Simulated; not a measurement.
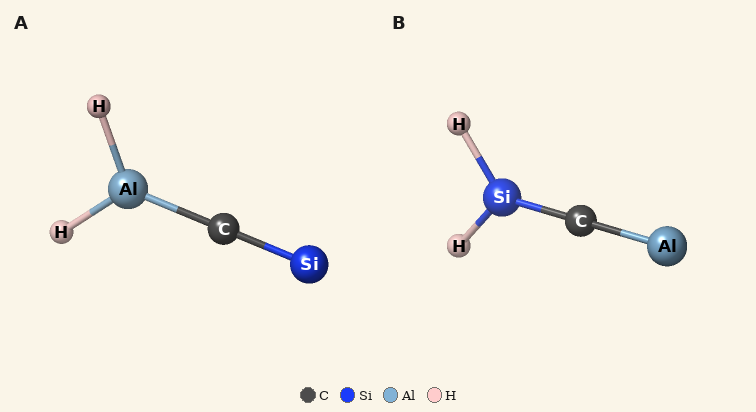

2 stationary structures of one formula. The species has charge −1 and is a spin singlet. Geometries: PBE0-D4/def2-TZVPD. Electronic energies: PBE0-D4/def2-TZVPD, without zero-point energy. No frequency run is at hand to confirm each as a minimum.

> Which structure is the most stable?

A is lowest; B lies 69.6 kJ/mol above it.

Two timed runs behind this (PBE0-D4/def2-TZVPD; inputs of 5 atoms) took 11 s of wall time each, on 2 threads of Arm Neoverse V1. The hosts were shared, so the times are rough. The program was a development build.
